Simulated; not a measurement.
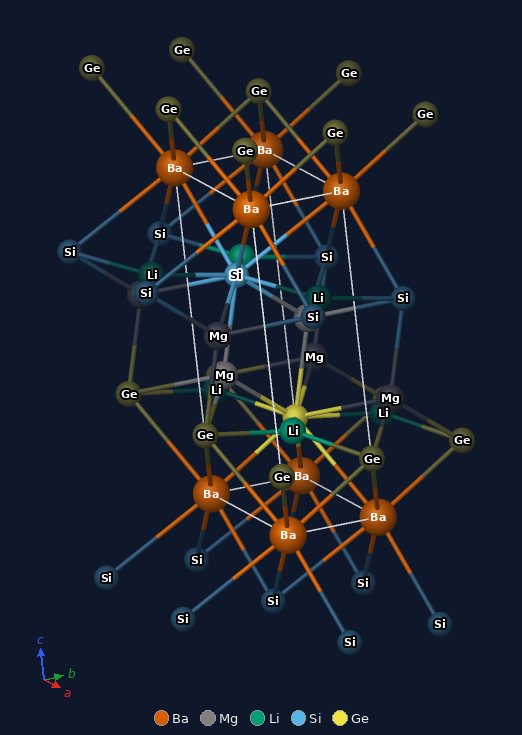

Drawn in the ball-and-stick manner and seen slightly off an axis. The lines enclose the cell (the run's own, in a reduced setting); boundary atoms appear with their images. Every bond is drawn to its end, so some atoms lie outside the box, in fainter colours. Cell: a = 4.435 Å, b = 4.444 Å, c = 8.882 Å, α = 90.75°, β = 103.87°, γ = 118.39°.

Explain the picture.

- Its composition is BaLi2Mg2SiGe.
- No point symmetry survives, so the space group is P1.
- Content of the cell: 1 Ba, 2 Li, 2 Mg, 1 Si, 1 Ge (Z = 1).
- Si is linked to four Mg, three Ba and three Li (about 2.6 to 3.0 Å to Mg, 3.4 to 3.8 Å to Ba, 2.2 to 2.8 Å to Li). The neighbours of Ge are four Mg, three Ba and three Li (about 2.7 to 3.0 Å to Mg, 3.2 to 3.6 Å to Ba, 2.6 Å to Li).
- With all bonds counted the structure is a three-dimensional framework. Leaving out the bonds to Ba and Li, what remains is Mg2SiGe layers parallel to (001).

Where the cell comes from: a known structure type with an atom taken out, added or moved, with the atoms shaken. No relaxation was applied. It was run through an electronic-structure code as a DFT input.

At this level of theory the cell isn't at rest (compressed, at 5 GPa and forces up to 2.2 eV/Å), so its distances can differ from those at equilibrium, the more so the softer the solid.

Cost: the run behind this (7 atoms in its input) took 2 min of wall time on one thread (processor not recorded). The program was a development build.
